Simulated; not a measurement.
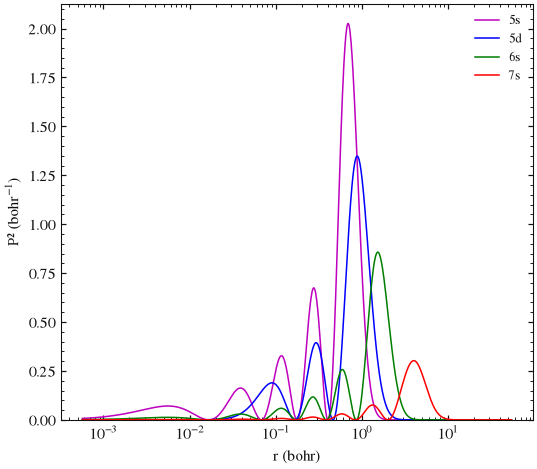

System: atomic radium (Ra), configuration [Rn] 5f1 7s1. Level of theory: scalar-relativistic Kohn-Sham, r2SCAN, spin-unpolarised, spherical densities, finite nucleus. Computed with the in-house radial solver.

The plot shows the radial probability densities P² of 6s, 5s, 5d and 7s.

**Read the plot.**

5s: outer maximum at 0.690 bohr, ⟨r⟩ = 0.734 bohr, 4 nodes, eigenvalue −250.0 eV; 5d: outer maximum at 0.880 bohr, ⟨r⟩ = 0.996 bohr, 2 nodes, eigenvalue −74.3 eV; 6s: outer maximum at 1.52 bohr, ⟨r⟩ = 1.68 bohr, 5 nodes, eigenvalue −39.5 eV; 7s: outer maximum at 3.99 bohr, ⟨r⟩ = 4.47 bohr, 6 nodes, eigenvalue −5.54 eV.

Time and hardware: the run behind this took 0.25 s of wall time on one thread (processor not recorded).
